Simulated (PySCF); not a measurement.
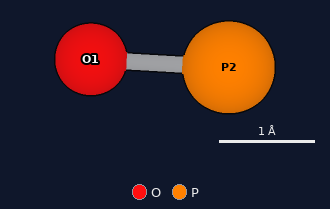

*The structure as given in the input (ball-and-stick view, seen at an oblique angle; atoms are numbered from 1 in the order of the input).*

Bond lengths as drawn: O–P 1.46 Å.

Run report: PO, single-point calculation

- system: PO (Phosphorus monoxide), multiplicity 2
- method: RPA (r2SCAN)/STO-3G, UKS (PySCF 2.14.0)

The geometry comes from this level: GFN2-xTB.

Input file (calc.py):
```python
from pyscf import gto, dft
from pyscf.gw.urpa import URPA

molecule = gto.M(
    atom='''
O      0.000000     0.000000     0.000000
P      0.000000     0.000000     2.749722
''',
    basis='sto-3g',
    spin=1,
    max_memory=1860,
    charge=0,
    verbose=3,
    unit='bohr',
)

mf = dft.UKS(molecule)
mf.xc = 'r2scan'
mf.conv_tol = 1e-10
mf.grids.level = 4
mf.kernel()
if not mf.converged:
    mf = mf.newton().run(mf.mo_coeff, mf.mo_occ)

rpa = URPA(mf, frozen=6)
rpa.kernel()
e_exx = mf.to_hf().energy_tot(mf.make_rdm1())
e_final = e_exx + rpa.e_corr
print('Final energy', e_final)
```

Launched with:
```bash
OMP_NUM_THREADS=1 python calc.py
```

Output:
```
WARN: HOMO -0.0770695779898459 >= LUMO -0.0770695779898484

converged SCF energy = -411.547642772787  <S^2> = 0.75036236  2S+1 = 2.0003623
E(URPA) = -410.684886956422  E_corr = -0.174514792643047  E_hf = -410.510372163779
Final energy -410.8437777626342
```

Summary:

```csv
quantity,value
outcome,converged
total energy,−410.843778 hartree
SCF energy,−411.547643 hartree
correlation energy,−0.174515 hartree
basis functions,14
⟨S²⟩,0.750
hardware,"1 thread of Arm Neoverse V2, 24 GiB of memory available, shared host"
wall time,2.1 s
peak memory,0.17 GiB
```
